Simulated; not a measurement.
**Run report: GeHClO, geometry relaxation**

GeHClO, computed with wB97X-V/def2-SVP, RKS.

Figures and captions count atoms from 1; the log counts them from 0 in places.

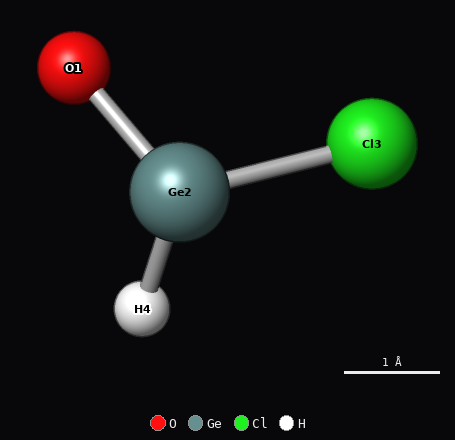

Figure 1. The starting structure (ball-and-stick view, seen on its broad side; atoms are numbered from 1 in the order of the input). Sticks mark near contacts. Bond lengths as drawn: Cl–Ge 2.14 Å, Ge–H 1.53 Å and Ge–O 1.78 Å.

**Input file**
```yaml
crystal:
  periodic: [false, false, false]
  atoms:
    - {symbol: O, position_ang: [-0.272400, -0.591800, 1.625500]}
    - {symbol: Ge, position_ang: [0.123700, -0.081200, -0.034500]}
    - {symbol: Cl, position_ang: [-1.347100, 1.290100, -0.778900]}
    - {symbol: H, position_ang: [0.081000, -1.343800, -0.899000]}
basis:
  gaussian:
    orbitals: def2-SVP
hamiltonian:
  xc: {name: wB97X-V}
relax: {}
```

Run on 1 thread of Intel Xeon (Granite Rapids), 96 GiB of memory available, shared host.

Launched with:
```bash
dft run input.yaml --threads 1 --pin off --max-ram 3480MiB --events-out events.jsonl --progress --plain --runs-dir runs
```

**The program's output**
```
The last accepted step is kept in runs//last_step.txt (removed where the run ends without a failure and the disk answers)
Functional definition: wB97X-V
  name "wB97X-V"
  parameter omega = 0.3/bohr
  parameter cx = 0.167
  parameter cx1 = 0.603
  parameter cx2 = 1.194
  parameter css0 = 0.556
  parameter css1 = -0.257
  parameter cos0 = 1.219
  parameter cos1 = -1.850
  parameter b = 6.0
  parameter c = 0.01
  exchange = spin_sum(e_x_unif_sr(omega)*poly(b97_u_x, 1 - cx, cx1, cx2)) + cx*exact_x_sr(omega) + exact_x_lr(omega)
  correlation = spin_sum(e_c_pw_same_spin*poly(b97_u_same, css0, css1))
      + integral(e_c_pw_opposite_spin*poly(b97_u_opposite, cos0, cos1)) + vv10(b, c)
700 factors; integrals over basis functions are off by at most 3.0e-4 eV
184 factors; integrals over basis functions are off by at most 1.1e-6 eV
mean field evaluation 1: about -71072.7138 eV, gradient 6.4e1 eV
mean field evaluation 2: about -71007.3595 eV, gradient 1.7e2 eV
mean field evaluation 4: about -71082.0971 eV, gradient 8.0e0 eV
mean field evaluation 8: about -71082.2400 eV, gradient 1.0e-1 eV
mean field evaluation 16: about -71082.2462 eV, gradient 1.2e-3 eV
mean field -71082.24620407 eV, -2612.2243667228 hartree, gradient 5.6e-5 eV, S^2 0.000000; 0 other end points of the search recorded, 0 dependent functions left out
the calculation of the forces begins
reference -71082.24620286 eV, -2612.2243666783 hartree; 29, 29 occupied and 40, 40 virtual orbitals, 700 factors
relax step   1: F+E_penalty+E_count = -71082.24620407 eV  Δ(F+E_penalty+E_count) = +0.000e0 eV  max|allowed force component| = 4.621e0 eV/Å  Δτ_max = 0.0000 Å  (36 SCF iters, accepted)
these checks for a lower state are left out or cut short: starts, cluster_reference, orbital_swaps, neighbouring_geometries, increment
700 factors; integrals over basis functions are off by at most 4.0e-4 eV
184 factors; integrals over basis functions are off by at most 9.5e-7 eV
mean field -71083.07949858 eV, -2612.2549897310 hartree, gradient 7.3e-5 eV, S^2 0.000000; 0 other end points of the search recorded, 0 dependent functions left out
the calculation of the forces begins
reference -71083.07949735 eV, -2612.2549896860 hartree; 29, 29 occupied and 40, 40 virtual orbitals, 700 factors
relax step   2: F+E_penalty+E_count = -71083.07949858 eV  Δ(F+E_penalty+E_count) = -8.333e-1 eV  max|allowed force component| = 3.059e0 eV/Å  Δτ_max = 0.1922 Å  (39 SCF iters, accepted)
these checks for a lower state are left out or cut short: starts, cluster_reference, orbital_swaps, neighbouring_geometries, increment
700 factors; integrals over basis functions are off by at most 6.8e-4 eV
184 factors; integrals over basis functions are off by at most 9.2e-7 eV
mean field evaluation 32: about -71083.5286 eV, gradient 5.9e-2 eV
mean field -71083.52861134 eV, -2612.2714943207 hartree, gradient 6.2e-5 eV, S^2 0.000000; 0 other end points of the search recorded, 0 dependent functions left out
the calculation of the forces begins
reference -71083.52861012 eV, -2612.2714942757 hartree; 29, 29 occupied and 40, 40 virtual orbitals, 700 factors
relax step   3: F+E_penalty+E_count = -71083.52861134 eV  Δ(F+E_penalty+E_count) = -4.491e-1 eV  max|allowed force component| = 1.050e0 eV/Å  Δτ_max = 0.2000 Å  (36 SCF iters, accepted)
these checks for a lower state are left out or cut short: starts, cluster_reference, orbital_swaps, neighbouring_geometries, increment
700 factors; integrals over basis functions are off by at most 8.0e-4 eV
184 factors; integrals over basis functions are off by at most 1.0e-6 eV
mean field -71083.58562268 eV, -2612.2735894488 hartree, gradient 1.5e-5 eV, S^2 0.000000; 0 other end points of the search recorded, 0 dependent functions left out
the calculation of the forces begins
reference -71083.58562146 eV, -2612.2735894039 hartree; 29, 29 occupied and 40, 40 virtual orbitals, 700 factors
relax step   4: F+E_penalty+E_count = -71083.58562268 eV  Δ(F+E_penalty+E_count) = -5.701e-2 eV  max|allowed force component| = 2.337e-1 eV/Å  Δτ_max = 0.1152 Å  (35 SCF iters, accepted)
these checks for a lower state are left out or cut short: starts, cluster_reference, orbital_swaps, neighbouring_geometries, increment
700 factors; integrals over basis functions are off by at most 8.1e-4 eV
184 factors; integrals over basis functions are off by at most 1.0e-6 eV
mean field -71083.58885107 eV, -2612.2737080899 hartree, gradient 4.9e-5 eV, S^2 0.000000; 0 other end points of the search recorded, 0 dependent functions left out
the calculation of the forces begins
reference -71083.58884985 eV, -2612.2737080450 hartree; 29, 29 occupied and 40, 40 virtual orbitals, 700 factors
relax step   5: F+E_penalty+E_count = -71083.58885107 eV  Δ(F+E_penalty+E_count) = -3.228e-3 eV  max|allowed force component| = 6.116e-2 eV/Å  Δτ_max = 0.0231 Å  (32 SCF iters, accepted)
these checks for a lower state are left out or cut short: starts, cluster_reference, orbital_swaps, neighbouring_geometries, increment
700 factors; integrals over basis functions are off by at most 8.1e-4 eV
184 factors; integrals over basis functions are off by at most 1.0e-6 eV
mean field -71083.58896702 eV, -2612.2737123508 hartree, gradient 5.3e-5 eV, S^2 0.000000; 0 other end points of the search recorded, 0 dependent functions left out
the calculation of the forces begins
reference -71083.58896580 eV, -2612.2737123058 hartree; 29, 29 occupied and 40, 40 virtual orbitals, 700 factors
relax step   6: F+E_penalty+E_count = -71083.58896702 eV  Δ(F+E_penalty+E_count) = -1.159e-4 eV  max|allowed force component| = 2.435e-2 eV/Å  Δτ_max = 0.0059 Å  (31 SCF iters, accepted)
these checks for a lower state are left out or cut short: starts, cluster_reference, orbital_swaps, neighbouring_geometries, increment
700 factors; integrals over basis functions are off by at most 8.1e-4 eV
184 factors; integrals over basis functions are off by at most 1.0e-6 eV
mean field -71083.58899814 eV, -2612.2737134945 hartree, gradient 1.3e-5 eV, S^2 0.000000; 0 other end points of the search recorded, 0 dependent functions left out
the calculation of the forces begins
reference -71083.58899692 eV, -2612.2737134496 hartree; 29, 29 occupied and 40, 40 virtual orbitals, 700 factors
relax step   7: F+E_penalty+E_count = -71083.58899814 eV  Δ(F+E_penalty+E_count) = -3.112e-5 eV  max|allowed force component| = 2.036e-3 eV/Å  Δτ_max = 0.0023 Å  (28 SCF iters, accepted)
700 factors; integrals over basis functions are off by at most 8.1e-4 eV
184 factors; integrals over basis functions are off by at most 1.0e-6 eV
mean field evaluation 64: about -71083.5784 eV, gradient 7.7e-1 eV
```

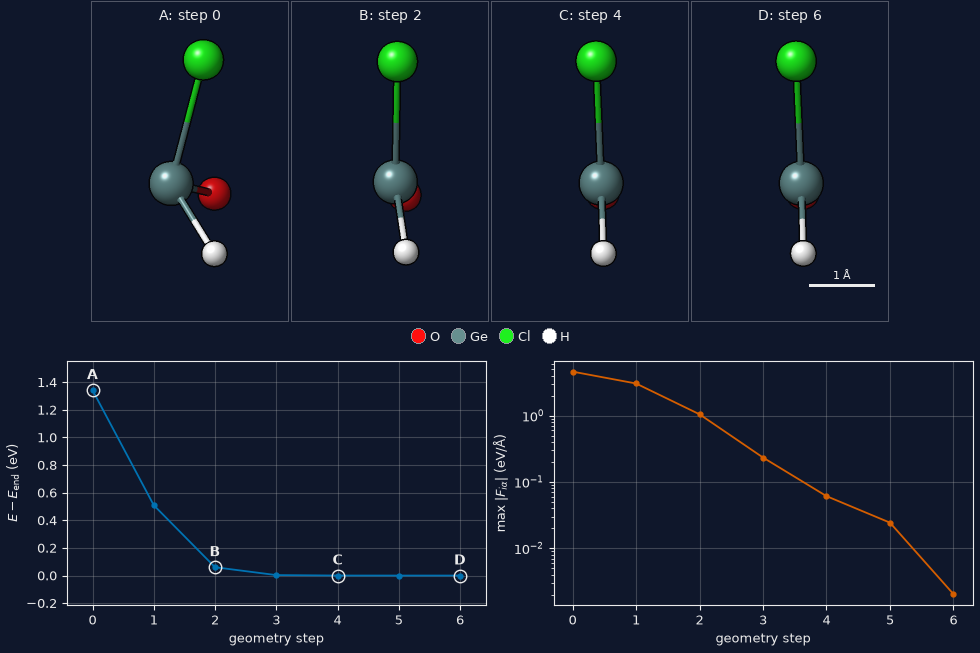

Figure 2. Frames of the relaxation (ball-and-stick view, seen at an oblique angle) above the curves, on which the letters mark them (the first geometry is step 0 here and step 1 in the log).

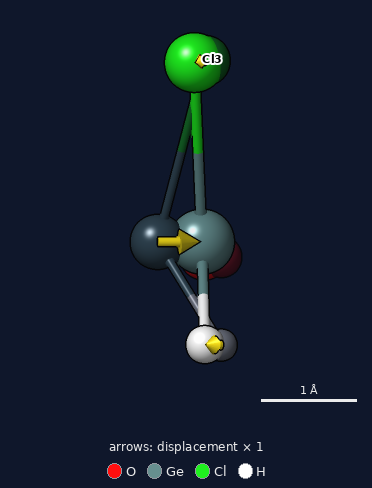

Figure 3. Start (faint) and end (solid) with the displacements as yellow arrows, at true length (ball-and-stick view, seen at an oblique angle). The two geometries are laid on each other by the best rigid fit. After 6 geometry steps the energy has fallen by 1.343 eV. The largest force component goes from 4.6 to 0.002 eV/Å. The largest move after the best rigid fit is that of Ge2, 0.48 Å. By element the largest moves are Ge 0.48 Å, H 0.21 Å, O 0.20 Å, Cl 0.12 Å. Among the contacts that change: O1–Ge2 1.781 → 1.620 Å, Ge2–Cl3 2.144 → 2.132 Å, Ge2–H4 1.531 → 1.526 Å. Among the angles that change: O1–Ge2–H4 106.5° → 129.5°, O1–Ge2–Cl3 110.8° → 123.0°. (Atoms are counted from 1 in the order of the input.)

```
mean field -71083.58899814 eV, -2612.2737134945 hartree, gradient 1.3e-5 eV, S^2 0.000000; 1 other end points of the search recorded, 0 dependent functions left out
the calculation of the forces begins
reference -71083.58899692 eV, -2612.2737134496 hartree; 29, 29 occupied and 40, 40 virtual orbitals, 700 factors
Total energy: -71083.58899692 eV, -2612.2737134496 hartree
Atom 0 at    -0.116135    -0.482485     1.690796 Å, force    -0.000032     0.000883    -0.000304 eV/Å
Atom 1 at    -0.267956    -0.325728     0.085319 Å, force    -0.000124    -0.002036    -0.001296 eV/Å
Atom 2 at    -1.241243     1.333425    -0.833863 Å, force    -0.000187     0.000902     0.000675 eV/Å
Atom 3 at     0.210534    -1.251911    -1.029153 Å, force     0.000343     0.000251     0.000925 eV/Å
Dipole moment:     0.078956    -0.186858    -0.675183 e Å
```

**Trajectory as extended XYZ (Å, eV, eV/Å), 7 frames, from step=1 to step=7**
```
4
Properties=species:S:1:pos:R:3:forces:R:3 step=1 energy=-71082.24620
O    -0.2724   -0.5918    1.6255    1.7339   1.6678  -3.7827
Ge    0.1237   -0.0812   -0.0345   -2.9680  -2.1750   4.6208
Cl   -1.3471    1.2901   -0.7789    0.5121   0.2888  -0.2373
H     0.0810   -1.3438   -0.8990    0.7220   0.2184  -0.6008
4
Properties=species:S:1:pos:R:3:forces:R:3 step=2 energy=-71083.07950
O    -0.1991   -0.5630    1.6657    0.7623   1.1356  -2.8227
Ge   -0.0440   -0.1597    0.0168   -1.6226  -1.7812   3.0594
Cl   -1.3243    1.3452   -0.8116    0.4676   0.0146  -0.0647
H     0.1526   -1.3491   -0.9578    0.3927   0.6310  -0.1720
4
Properties=species:S:1:pos:R:3:forces:R:3 step=3 energy=-71083.52861
O    -0.1290   -0.5304    1.7119    0.0860   0.4179  -1.0500
Ge   -0.1997   -0.2600    0.0923   -0.2961  -0.8471   0.8100
Cl   -1.2582    1.3174   -0.8645    0.0620   0.1831   0.0704
H     0.1721   -1.2538   -1.0266    0.1481   0.2461   0.1696
4
Properties=species:S:1:pos:R:3:forces:R:3 step=4 energy=-71083.58562
O    -0.1108   -0.4767    1.6918   -0.0634  -0.0174  -0.2337
Ge   -0.2835   -0.3384    0.0822    0.0649   0.1780   0.1783
Cl   -1.2418    1.3444   -0.8317    0.0557  -0.1635   0.0526
H     0.2213   -1.2560   -1.0291   -0.0573   0.0029   0.0029
4
Properties=species:S:1:pos:R:3:forces:R:3 step=5 energy=-71083.58885
O    -0.1158   -0.4850    1.6892    0.0004   0.0144   0.0233
Ge   -0.2674   -0.3221    0.0846    0.0147  -0.0612  -0.0095
Cl   -1.2421    1.3337   -0.8341   -0.0126   0.0297  -0.0124
H     0.2105   -1.2534   -1.0266   -0.0025   0.0170  -0.0014
4
Properties=species:S:1:pos:R:3:forces:R:3 step=6 energy=-71083.58897
O    -0.1163   -0.4808    1.6908   -0.0012  -0.0077  -0.0077
Ge   -0.2690   -0.3277    0.0849   -0.0001   0.0243   0.0053
Cl   -1.2410    1.3340   -0.8328    0.0040  -0.0127   0.0019
H     0.2115   -1.2522   -1.0299   -0.0027  -0.0040   0.0005
4
Properties=species:S:1:pos:R:3:forces:R:3 step=7 energy=-71083.58900
O    -0.1161   -0.4825    1.6908    0.0000   0.0009  -0.0003
Ge   -0.2680   -0.3257    0.0853   -0.0001  -0.0020  -0.0013
Cl   -1.2412    1.3334   -0.8339   -0.0002   0.0009   0.0007
H     0.2105   -1.2519   -1.0292    0.0003   0.0003   0.0009
```

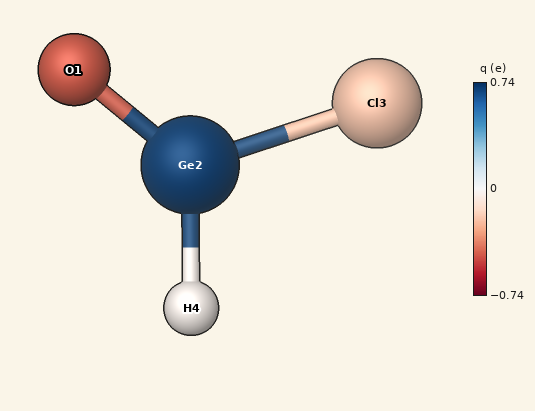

Figure 4. Mulliken charges, as the colour of each atom (ball-and-stick view, seen at a tilt; atoms are numbered from 1 in the order of the input). By element: O −0.45, Ge +0.70, Cl −0.22 and H −0.03 e.

**Results in brief**

```json
{"quantity": "outcome", "value": "converged"}
{"quantity": "total energy", "value": "−2612.273713 hartree"}
{"quantity": "basis functions", "value": "69"}
{"quantity": "largest force", "value": "0.002 eV/Å"}
{"quantity": "SCF solution under orbital rotations", "value": "stable"}
{"quantity": "dipole moment", "value": "3.39 D"}
{"quantity": "wall time", "value": "26 s"}
{"quantity": "peak memory", "value": "0.2 GiB"}
```
